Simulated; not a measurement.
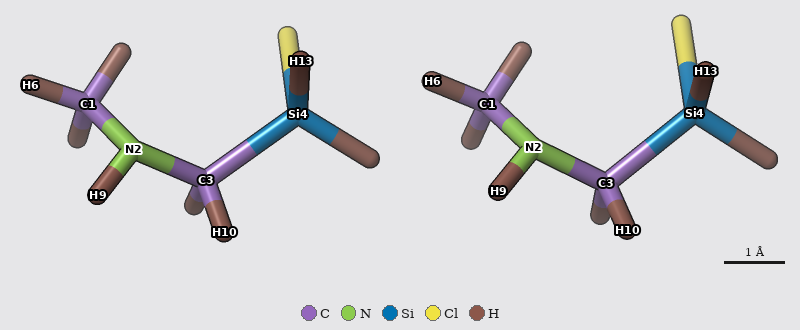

Two geometries of C2H8ClNSi, drawn at one scale. One is the start of a relaxation, the other its converged end. Style: stick. Shown at a tilt.

Method: RKS PBE-D4/def2-SVP. Settings: no spin polarisation; force threshold 0.015 eV/Å; at most 40 steps.

Which of the two is the end point?

The right one is the relaxed one. The run was meant to prepare an end point of a later path (torsion) calculation, from a guessed geometry; whether the relaxed structure still is that end point isn't judged here. Over 12 accepted moves (13 points after the start) the energy falls by 0.363 eV. The largest force component goes from 2.6 to 0.011 eV/Å. The line search rejected the trial step at point 7 of the run, counted from 0. The Cl atom moves most after the best rigid fit: 0.26 Å. By element the largest moves are Cl 0.26 Å, H 0.22 Å, C 0.12 Å, Si 0.07 Å, N 0.05 Å. Near-neighbour distances that change, for instance: H–Si 1.430 → 1.505 Å, C–H 1.066 → 1.125 Å, C–N 1.409 → 1.455 Å, C–H 1.069 → 1.109 Å. Bond angles that change, for instance: N–C–H 116.5° → 109.7°, C–Si–Cl 106.3° → 112.5°, N–C–H 104.5° → 109.0°.

The PBE-D4/def2-SVP relaxation behind this (13 atoms in its input) needed 31 s of wall time on 2 threads of Arm Neoverse V2, with a peak memory of 0.16 GiB. Command: `dft run input.yaml --threads 2 --pin off --max-ram 3072MiB --backend cpu --events-out ev --progress --plain --runs-dir out`. The host was shared with other jobs. The program was a development build.
